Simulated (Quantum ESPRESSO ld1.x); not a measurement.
Po⁷⁰⁺ (Z = 84, 14 electrons); electrons: [Ne] 3s2 3p2 (3p1/2: 2). The calculation used Quantum ESPRESSO ld1.x 7.5 at this level: Dirac Kohn-Sham, LDA (Slater exchange, Perdew-Zunger correlation), spin-unpolarised, spherical densities, point nucleus.

```
 &input
    atom='Po',
    iswitch=1,
    rel=2,
    dft='PZ',
    config='[Ne] 3s2 3p2 4s0 3d0',
    rel_dist='energy',
    verbosity='high',
    lsmall=.true.,
    prefix='ld1',
    max_out_wfc=37,
    file_charge='ld1.rho',
 /
```

Wanted: the large and small radial components of the 4s1/2 spinor.

The spinor has κ = −1: the large component has l = 0 and 3 radial nodes (r = 0.0179, 0.0714 and 0.180 bohr), the small one has l = 1. The small component carries 0.51 % of the norm; ⟨r⟩ = 0.291 bohr and the eigenvalue is −4908 eV.

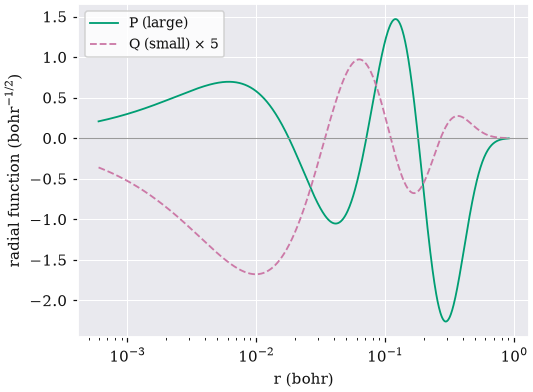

Run time: the calculation behind this took 0.62 s of wall time on one thread (processor not recorded).
